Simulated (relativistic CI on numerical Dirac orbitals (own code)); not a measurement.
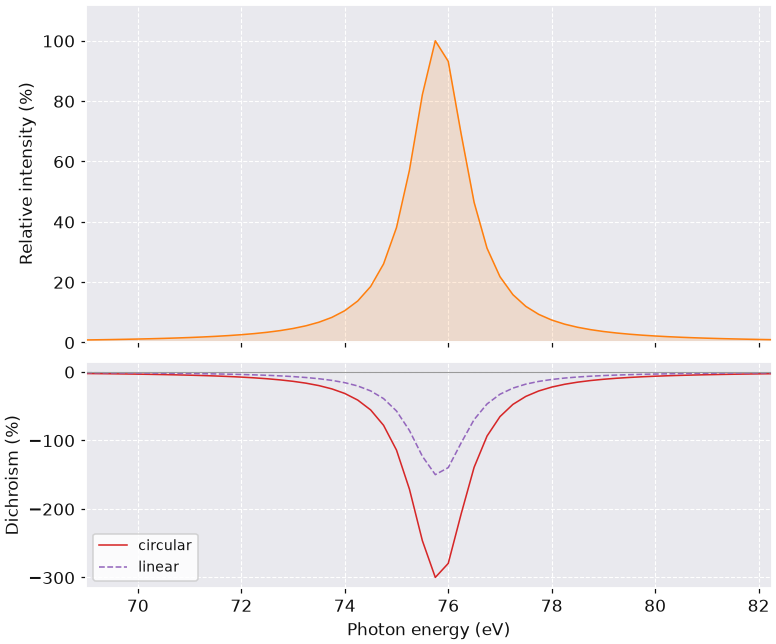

M₂,₃ X-ray absorption of Cu²⁺, [Ar] 3d⁹, in no crystal field (free ion). Multiplet model: relativistic Dirac–Coulomb–Breit theory, one configuration a step, Slater integrals scaled by 1, 10 K, Voigt broadening (Lorentzian 1.2 eV, Gaussian 0.3 eV full widths), computed with a radial Dirac CI code. Dichroism is for the ground state at zero temperature, magnetised by an exchange field of 10 meV on Sz (linear: z less the mean of x and y).

Give the peaks, the centroid and the ground-state spin.

The main maxima lie at 75.8 eV (100), heights in % of the largest; the centroid is at 75.8 eV. The ground state has S = 0.50. The circular dichroism (Δm = −1 less Δm = +1) is largest at 75.8 eV, −300 % of the isotropic maximum. The magnetised ground state has ⟨Lz⟩ = −2.00 and ⟨Sz⟩ = −0.50.

Limits of the model: free-ion energies, so absolute edge positions are off by a few eV from solids; core and valence shell share one n, so the strongest features autoionise and are far broader and can lie several eV off in experiment.
